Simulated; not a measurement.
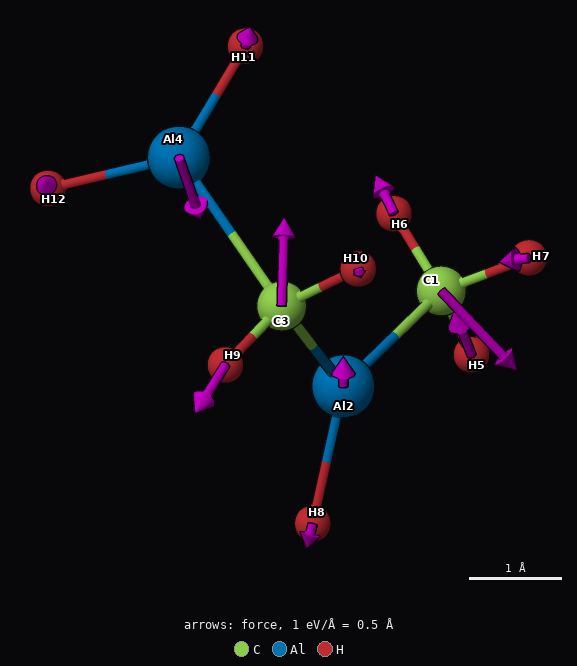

Starting geometry of C$_{2}$H$_{8}$Al$_{2}$ with the computed forces as purple arrows. A ball-and-stick model, seen from a free direction.

The run was meant to prepare an end point of a later path (inversion) calculation, from a guessed geometry; whether the relaxed structure still is that end point isn't judged here.

Method: RKS PBE-D4/def2-SVP.

The input:
```yaml
crystal:
  periodic: [false, false, false]
  atoms:
    - { symbol: C, position_ang: [-1.2344, 1.4942, 0.2014] }
    - { symbol: Al, position_ang: [-0.8423, -0.1035, -0.8485] }
    - { symbol: C, position_ang: [0.9951, -0.7885, -0.8657] }
    - { symbol: Al, position_ang: [1.6458, -1.1944, 1.0136] }
    - { symbol: H, position_ang: [-2.3605, 1.7604, 0.0591] }
    - { symbol: H, position_ang: [-1.0493, 1.3869, 1.2597] }
    - { symbol: H, position_ang: [-0.6546, 2.392, -0.1872] }
    - { symbol: H, position_ang: [-1.9383, -0.8489, -1.6709] }
    - { symbol: H, position_ang: [1.0873, -1.693, -1.427] }
    - { symbol: H, position_ang: [1.7077, -0.0174, -1.2483] }
    - { symbol: H, position_ang: [1.7942, 0.0307, 2.0226] }
    - { symbol: H, position_ang: [0.9262, -2.4736, 1.7252] }
basis:
  gaussian: { orbitals: def2-SVP }
hamiltonian:
  xc: pbe
  dispersion: d4
relax:
  f_tol: 0.015
  max_steps: 40
```

Command:
```bash
dft run input.yaml --threads 2 --pin off --max-ram 3072MiB --backend cpu --events-out ev --progress --plain --runs-dir out
```

Question: Is this structure relaxed? If not, where do the atoms go?

Answer: It isn't relaxed: the largest force vector, on C1, is 2.51 eV/Å. The final displacements have little in common with the starting forces (cosine between the two patterns 0.11). The energy falls by 0.516 eV in 26 accepted moves (31 points after the start). The largest force component goes from 1.9 to 0.011 eV/Å. The line search rejected the trial steps at points 2, 6, 18, 26, 28 of the run, counted from 0. The forces were under the threshold at step 23 (counted from 0), but the run went on from there. H6 moves most after the best rigid fit: 1.11 Å. Largest moves by element: H 1.11 Å, C 0.40 Å, Al 0.27 Å. Some distances before and after: C3–Al4 2.030 → 1.949 Å, C1–H5 1.166 → 1.112 Å, Al2–H8 1.560 → 1.607 Å, C3–H9 1.068 → 1.113 Å. Among the angles between lasting bonds that change: H11–Al4–H12 111.6° → 119.6°, Al2–C3–Al4 111.2° → 117.4°, C3–Al4–H12 114.8° → 120.5°. Among other motions, groups turn about C1–Al2 by about 55°, Al2–C3 by about 30°. Cost: 46 s on 2 threads of Intel(R) Xeon(R) Platinum 8488C (Sapphire Rapids), with other jobs on the host, peak memory 0.15 GiB.
